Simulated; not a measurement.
## Geometry relaxation of Si₂H₆O

System: Si₂H₆O, SMILES [SiH3]O[SiH3].
Method: MP2/6-31G*, RHF.

The geometry comes from this level: PBE0-D4/def2-TZVP. Figures and captions count atoms from 1; the log counts them from 0 in places.

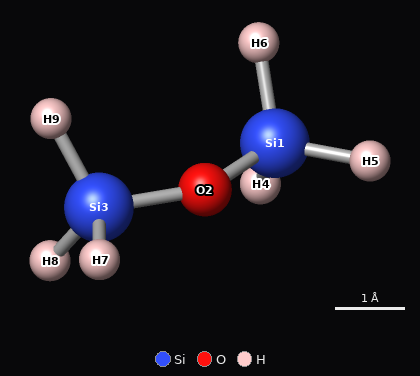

Figure 1. The structure as given in the input (ball-and-stick view, seen at a tilt; atoms are numbered from 1 in the order of the input).

Results in brief:

- outcome: converged
- total energy: −656.591619 hartree
- SCF energy: −656.257496 hartree
- MP2 energy: −656.591619 hartree
- correlation energy: −0.334124 hartree
- basis functions: 65
- largest force: 0.001 eV/Å
- SCF solution under orbital rotations: stable
- HOMO of the SCF reference: −12.18 eV
- LUMO of the SCF reference: 3.35 eV
- hardware: 1 thread of Arm Neoverse V1, 24 GiB of memory available, shared host
- wall time: 9.9 s
- peak memory: 0.12 GiB

Input:
```yaml
crystal:
  periodic: [false, false, false]
  atoms:
    - {symbol: Si, position_ang: [-0.710290, 1.052660, -0.919520]}
    - {symbol: O, position_ang: [0.425550, 0.090990, -0.245380]}
    - {symbol: Si, position_ang: [0.775570, -1.038810, 0.881750]}
    - {symbol: H, position_ang: [-1.787270, 0.226580, -1.525660]}
    - {symbol: H, position_ang: [-0.060640, 1.872420, -1.970220]}
    - {symbol: H, position_ang: [-1.306170, 1.942760, 0.111330]}
    - {symbol: H, position_ang: [2.224270, -1.343130, 0.800010]}
    - {symbol: H, position_ang: [-0.009310, -2.275600, 0.628780]}
    - {symbol: H, position_ang: [0.448290, -0.527870, 2.238910]}
basis:
  gaussian:
    orbitals: "6-31G*"
output:
  orbitals: {seedname: orbitals}
correlation:
  method: mp2
relax:
  f_tol: 0.002
```

Command:
```bash
dft run job.yaml --threads 1 --pin off --max-ram 3480MiB --events-out events.jsonl --progress --plain --runs-dir runs
```

The program's output:
```
The last accepted step is kept in runs//last_step.txt (removed where the run ends without a failure and the disk answers)
Functional definition: HF
  name "HF"
  exchange = exact_x
  correlation = 0
these checks for a lower state are left out or cut short: cluster_reference
688 factors; integrals over basis functions are off by at most 6.7e-4 eV
mean field evaluation 1: about -17855.1230 eV, gradient 3.4e1 eV
mean field evaluation 2: about -17855.1878 eV, gradient 3.4e1 eV
mean field evaluation 4: about -17857.6687 eV, gradient 2.6e0 eV
mean field evaluation 8: about -17857.6980 eV, gradient 2.7e-4 eV
mean field -17857.69803691 eV, -656.2582984740 hartree, gradient 4.6e-6 eV, S^2 0.000000; 0 other end points of the search recorded, 0 dependent functions left out
11 core orbitals not correlated: weight in the atoms' cores, before any rotation towards them, 1.000 or more for the frozen orbitals, at most 0.000 for the correlated occupied ones
reference -17857.69803691 eV, -656.2582984740 hartree; 10, 10 occupied and 44, 44 virtual orbitals, 688 factors
second order -9.04874312 eV of doubles, -0.00000000 eV of singles
the calculation of the forces begins
relax step   1: F+E_penalty+E_count = -17866.74678003 eV  Δ(F+E_penalty+E_count) = +0.000e0 eV  max|allowed force component| = 5.153e-1 eV/Å  Δτ_max = 0.0000 Å  (39 SCF iters, accepted)
these checks for a lower state are left out or cut short: starts, cluster_reference, orbital_swaps, neighbouring_geometries, increment
688 factors; integrals over basis functions are off by at most 6.7e-4 eV
mean field evaluation 16: about -17857.6968 eV, gradient 1.1e-3 eV
mean field -17857.69677386 eV, -656.2582520576 hartree, gradient 8.4e-6 eV, S^2 0.000000; 0 other end points of the search recorded, 0 dependent functions left out
11 core orbitals not correlated: weight in the atoms' cores, before any rotation towards them, 1.000 or more for the frozen orbitals, at most 0.000 for the correlated occupied ones
reference -17857.69677386 eV, -656.2582520576 hartree; 10, 10 occupied and 44, 44 virtual orbitals, 688 factors
second order -9.06511687 eV of doubles, -0.00000000 eV of singles
the calculation of the forces begins
relax step   2: F+E_penalty+E_count = -17866.76189073 eV  Δ(F+E_penalty+E_count) = -1.511e-2 eV  max|allowed force component| = 3.240e-1 eV/Å  Δτ_max = 0.0230 Å  (30 SCF iters, accepted)
these checks for a lower state are left out or cut short: starts, cluster_reference, orbital_swaps, neighbouring_geometries, increment
688 factors; integrals over basis functions are off by at most 6.7e-4 eV
mean field -17857.67670294 eV, -656.2575144651 hartree, gradient 3.9e-6 eV, S^2 0.000000; 0 other end points of the search recorded, 0 dependent functions left out
11 core orbitals not correlated: weight in the atoms' cores, before any rotation towards them, 1.000 or more for the frozen orbitals, at most 0.000 for the correlated occupied ones
reference -17857.67670294 eV, -656.2575144651 hartree; 10, 10 occupied and 44, 44 virtual orbitals, 688 factors
second order -9.09110097 eV of doubles, -0.00000000 eV of singles
the calculation of the forces begins
relax step   3: F+E_penalty+E_count = -17866.76780391 eV  Δ(F+E_penalty+E_count) = -5.913e-3 eV  max|allowed force component| = 5.683e-2 eV/Å  Δτ_max = 0.0352 Å  (38 SCF iters, accepted)
these checks for a lower state are left out or cut short: starts, cluster_reference, orbital_swaps, neighbouring_geometries, increment
688 factors; integrals over basis functions are off by at most 6.7e-4 eV
mean field evaluation 32: about -17857.5861 eV, gradient 3.9e-3 eV
mean field -17857.67622827 eV, -656.2574970214 hartree, gradient 4.0e-6 eV, S^2 0.000000; 0 other end points of the search recorded, 0 dependent functions left out
11 core orbitals not correlated: weight in the atoms' cores, before any rotation towards them, 1.000 or more for the frozen orbitals, at most 0.000 for the correlated occupied ones
reference -17857.67622827 eV, -656.2574970214 hartree; 10, 10 occupied and 44, 44 virtual orbitals, 688 factors
second order -9.09192481 eV of doubles, -0.00000000 eV of singles
the calculation of the forces begins
relax step   4: F+E_penalty+E_count = -17866.76815309 eV  Δ(F+E_penalty+E_count) = -3.492e-4 eV  max|allowed force component| = 6.959e-3 eV/Å  Δτ_max = 0.0228 Å  (39 SCF iters, accepted)
these checks for a lower state are left out or cut short: starts, cluster_reference, orbital_swaps, neighbouring_geometries, increment
688 factors; integrals over basis functions are off by at most 6.7e-4 eV
mean field -17857.67618695 eV, -656.2574955027 hartree, gradient 3.0e-6 eV, S^2 0.000000; 0 other end points of the search recorded, 0 dependent functions left out
11 core orbitals not correlated: weight in the atoms' cores, before any rotation towards them, 1.000 or more for the frozen orbitals, at most 0.000 for the correlated occupied ones
reference -17857.67618695 eV, -656.2574955027 hartree; 10, 10 occupied and 44, 44 virtual orbitals, 688 factors
second order -9.09197218 eV of doubles, -0.00000000 eV of singles
the calculation of the forces begins
relax step   5: F+E_penalty+E_count = -17866.76815913 eV  Δ(F+E_penalty+E_count) = -6.045e-6 eV  max|allowed force component| = 1.138e-3 eV/Å  Δτ_max = 0.0021 Å  (30 SCF iters, accepted)
```

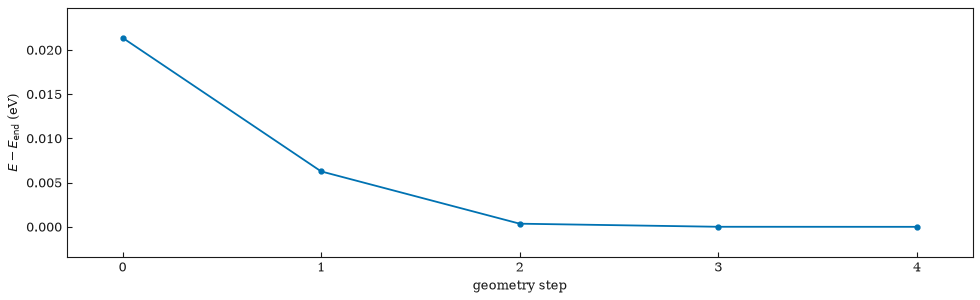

Figure 2. Progress of the relaxation, step by step (the first geometry is step 0 here and step 1 in the log).

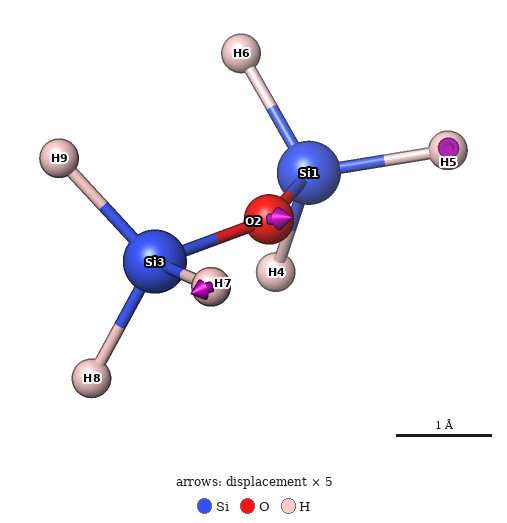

Figure 3. The starting structure with the displacements as pink arrows, magnified 5 times (ball-and-stick view, seen at a tilt). The two geometries are laid on each other by the best rigid fit. After 4 geometry steps the energy has fallen by 0.021 eV. The largest force component goes from 0.52 to 0.0011 eV/Å. The atom that moves furthest after the best rigid fit is O2 (0.062 Å). By element the largest moves are O 0.062 Å, H 0.052 Å, Si 0.010 Å. Among the contacts that change: O2–Si3 1.634 → 1.660 Å. Among the angles that change: Si1–O2–Si3 147.2° → 143.6°. (Atoms are counted from 1 in the order of the input.)

```
these checks for a lower state are left out or cut short: cluster_reference
688 factors; integrals over basis functions are off by at most 6.7e-4 eV
mean field -17857.67618695 eV, -656.2574955027 hartree, gradient 3.0e-6 eV, S^2 0.000000; 1 other end points of the search recorded, 0 dependent functions left out
11 core orbitals not correlated: weight in the atoms' cores, before any rotation towards them, 1.000 or more for the frozen orbitals, at most 0.000 for the correlated occupied ones
reference -17857.67618695 eV, -656.2574955027 hartree; 10, 10 occupied and 44, 44 virtual orbitals, 688 factors
second order -9.09197218 eV of doubles, -0.00000000 eV of singles
the calculation of the forces begins
Total energy: -17866.76815913 eV, -656.5916193177 hartree
Atom 0 at    -0.710969     1.059954    -0.926509 Å, force    -0.001004    -0.000209     0.000815 eV/Å
Atom 1 at     0.479533     0.107719    -0.270489 Å, force     0.000640     0.000195    -0.000291 eV/Å
Atom 2 at     0.783622    -1.043773     0.885367 Å, force    -0.001138    -0.000023     0.000663 eV/Å
Atom 3 at    -1.786354     0.220966    -1.515217 Å, force     0.000544     0.000336     0.000162 eV/Å
Atom 4 at    -0.103725     1.896408    -1.986333 Å, force     0.000117    -0.000238     0.000039 eV/Å
Atom 5 at    -1.310351     1.936856     0.112222 Å, force     0.000166    -0.000190    -0.000698 eV/Å
Atom 6 at     2.224442    -1.380299     0.836223 Å, force    -0.000109     0.000073    -0.000235 eV/Å
Atom 7 at    -0.018251    -2.267522     0.627753 Å, force     0.000426     0.000507     0.000017 eV/Å
Atom 8 at     0.442054    -0.530310     2.236983 Å, force     0.000359    -0.000450    -0.000471 eV/Å
Dipole moment:    -0.095684    -0.021458     0.054016 e Å
Checks for a lower state left out: cluster_reference
```

Trajectory as extended XYZ (Å, eV, eV/Å), 5 frames, from step=1 to step=5:
```
9
Properties=species:S:1:pos:R:3:forces:R:3 step=1 energy=-17866.74678
Si   -0.7103    1.0527   -0.9195   -0.4931   0.4500  -0.3299
O     0.4255    0.0910   -0.2454    0.3752   0.0816  -0.2151
Si    0.7756   -1.0388    0.8818    0.1928  -0.5153   0.5021
H    -1.7873    0.2266   -1.5257   -0.0105   0.0462  -0.0050
H    -0.0606    1.8724   -1.9702   -0.0513   0.0023   0.0125
H    -1.3062    1.9428    0.1113   -0.0212   0.0076  -0.0411
H     2.2243   -1.3431    0.8000   -0.0336  -0.0226   0.0339
H    -0.0093   -2.2756    0.6288    0.0261  -0.0055   0.0394
H     0.4483   -0.5279    2.2389    0.0156  -0.0442   0.0031
9
Properties=species:S:1:pos:R:3:forces:R:3 step=2 energy=-17866.76189
Si   -0.7137    1.0603   -0.9268   -0.3240   0.2655  -0.1833
O     0.4286    0.0917   -0.2470    0.2104   0.0458  -0.1206
Si    0.7825   -1.0457    0.8870    0.0894  -0.3164   0.3179
H    -1.7964    0.2450   -1.5358    0.0093  -0.0027   0.0019
H    -0.0742    1.8842   -1.9788    0.0092  -0.0116   0.0092
H    -1.3172    1.9547    0.0950    0.0086  -0.0043   0.0001
H     2.2289   -1.3570    0.8135   -0.0073   0.0116  -0.0108
H     0.0028   -2.2871    0.6445    0.0024   0.0071  -0.0065
H     0.4587   -0.5460    2.2485    0.0020   0.0050  -0.0080
9
Properties=species:S:1:pos:R:3:forces:R:3 step=3 energy=-17866.76780
Si   -0.7168    1.0637   -0.9292    0.0568  -0.0388   0.0241
O     0.4592    0.1005   -0.2621   -0.0069  -0.0012   0.0044
Si    0.7842   -1.0491    0.8905   -0.0064   0.0502  -0.0525
H    -1.7926    0.2316   -1.5266   -0.0069   0.0123   0.0003
H    -0.0902    1.8929   -1.9846   -0.0159  -0.0036   0.0084
H    -1.3136    1.9467    0.1058   -0.0100   0.0018  -0.0100
H     2.2288   -1.3707    0.8269   -0.0156  -0.0040   0.0087
H    -0.0087   -2.2791    0.6353    0.0038  -0.0028   0.0133
H     0.4498   -0.5363    2.2441    0.0011  -0.0138   0.0034
9
Properties=species:S:1:pos:R:3:forces:R:3 step=4 energy=-17866.76815
Si   -0.7110    1.0598   -0.9266   -0.0070   0.0051  -0.0037
O     0.4790    0.1062   -0.2718    0.0007   0.0005   0.0000
Si    0.7836   -1.0438    0.8852    0.0014  -0.0067   0.0065
H    -1.7872    0.2225   -1.5163    0.0020  -0.0008   0.0021
H    -0.1039    1.8971   -1.9859    0.0022  -0.0009   0.0003
H    -1.3098    1.9366    0.1127    0.0015  -0.0024   0.0002
H     2.2245   -1.3799    0.8370    0.0005   0.0015  -0.0018
H    -0.0171   -2.2687    0.6290   -0.0005   0.0028  -0.0010
H     0.4419   -0.5297    2.2366   -0.0008   0.0009  -0.0026
9
Properties=species:S:1:pos:R:3:forces:R:3 step=5 energy=-17866.76816
Si   -0.7110    1.0600   -0.9265   -0.0010  -0.0002   0.0008
O     0.4795    0.1077   -0.2705    0.0006   0.0002  -0.0003
Si    0.7836   -1.0438    0.8854   -0.0011   0.0000   0.0007
H    -1.7864    0.2210   -1.5152    0.0005   0.0003   0.0002
H    -0.1037    1.8964   -1.9863    0.0001  -0.0002   0.0000
H    -1.3104    1.9369    0.1122    0.0002  -0.0002  -0.0007
H     2.2244   -1.3803    0.8362   -0.0001   0.0001  -0.0002
H    -0.0183   -2.2675    0.6278    0.0004   0.0005   0.0000
H     0.4421   -0.5303    2.2370    0.0004  -0.0004  -0.0005
```

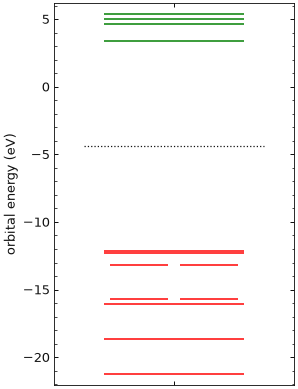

Figure 4. Orbital energies near the frontier (SCF reference); the dotted line parts filled from empty levels, and levels within 0.02 eV of each other stand side by side. Highest filled −12.18 eV, lowest empty 3.35 eV, 15.53 eV apart.
